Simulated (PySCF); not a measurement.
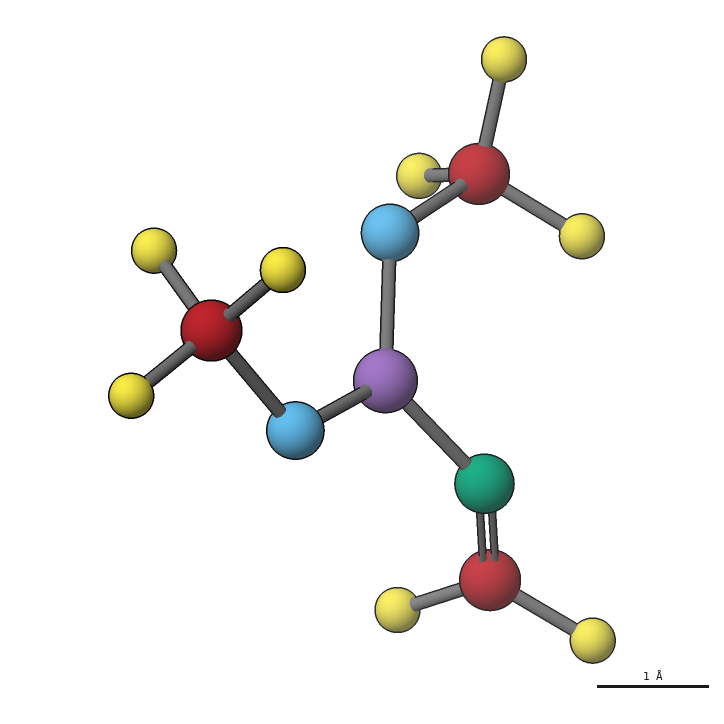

The picture shows a molecular structure as a ball-and-stick model. Double and triple bonds are drawn as two and three sticks. Colours: carbon red, nitrogen teal, boron purple, oxygen blue, hydrogen yellow.

Computed geometry: GFN2-xTB optimisation. No frequency run is at hand to confirm it as a minimum.

Give the formula.

C₃H₈BNO₂, 15 atoms: 3 carbon, 8 hydrogen, 1 boron, 1 nitrogen and 2 oxygen.

What is the point group of this geometry?

C1.

The parts below concern this one geometry. Atoms keep their numbers from picture to picture.

## Electronic properties

No frequency run is at hand to confirm it as a minimum. Properties computed with B3LYP/pcJ-1, gas phase (PySCF 2.14.0).

What is the dipole moment?

1.82 D.

What is the HOMO energy (Kohn–Sham orbital)?

−6.67 eV.

Give the LUMO energy (Kohn–Sham orbital) at this level.

−0.82 eV.

## Spin–spin coupling

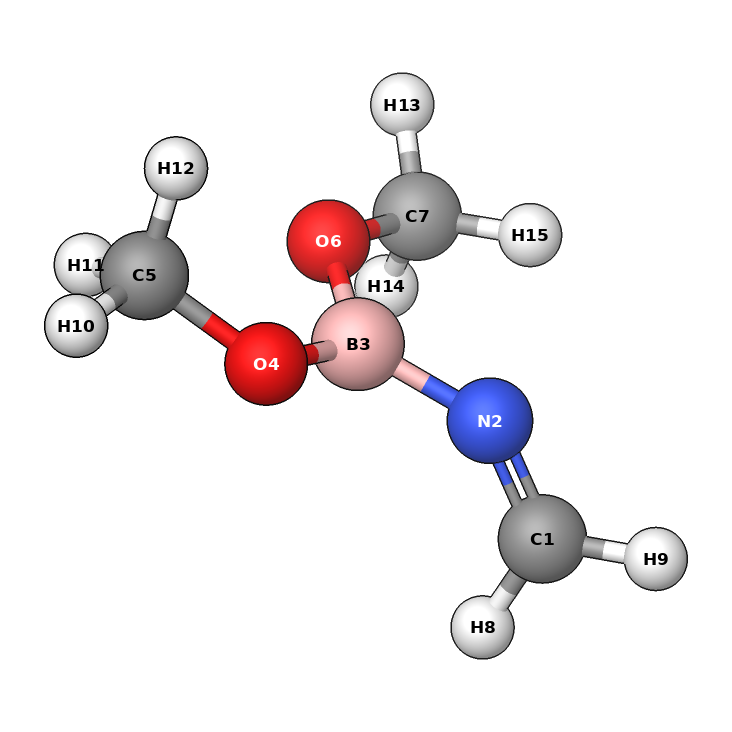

No frequency run is at hand to confirm it as a minimum. Method: B3LYP/pcJ-1 indirect spin-spin coupling, non-relativistic, gas phase (PySCF 2.14.0). Isotopes: 11B, 13C, 1H, 15N, 17O.

Give the spin–spin coupling constants of these pairs, with the number of bonds between them: N2/B3, B3/O4, B3/O6, C1/B3, N2/H8, N2/H9, N2/O4, N2/C5, B3/H11, B3/H10, B3/H9, B3/H15.

```
   pair  bonds apart  J (Hz)
 N2, B3            1   −38.1
 B3, O4            1   −18.5
 B3, O6            1   −17.8
 C1, B3            2     5.4
 N2, H8            2     3.6
 N2, H9            2    −7.0
 N2, O4            2     6.3
 N2, C5            3    −0.7
B3, H11            3     1.5
B3, H10            3     6.8
 B3, H9            3    11.0
B3, H15            3     3.1
```

## Quadrupole coupling

No frequency run is at hand to confirm it as a minimum. Electric field gradients from the ground-state density, B3LYP/pcJ-1 (PySCF 2.14.0), non-relativistic apart from any core potentials.

Give the largest field-gradient component, the quadrupole coupling constant and the asymmetry for 14N at N2 (Q = 20.44 mb), 11B at B3 (Q = 40.59 mb), 17O at O4 (Q = −25.6 mb), 17O at O6 (Q = −25.6 mb), 2H at H8 (Q = 2.86 mb), 2H at H9 (Q = 2.86 mb), 2H at H10 (Q = 2.86 mb), 2H at H11 (Q = 2.86 mb).

```tsv
atom	V_zz (a.u.)	e²qQ/h (MHz)	η
N2	−1.041	−5.00	0.77
B3	0.243	2.32	0.21
O4	1.647	−9.91	0.19
O6	1.641	−9.87	0.20
H8	0.284	0.191	0.03
H9	0.296	0.199	0.02
H10	0.292	0.197	0.07
H11	0.286	0.192	0.10
```

The geometry is semi-empirical. Around B such bond lengths and angles can be off by a tenth of an ångström or more and by several degrees, and values that hang on the shape move with them.

The B3LYP/pcJ-1 indirect spin-spin coupling run behind this (15 atoms in its input) needed 53 s of wall time on one thread of Arm Neoverse V1, with a peak memory of 1.2 GiB. The host was shared with other jobs.
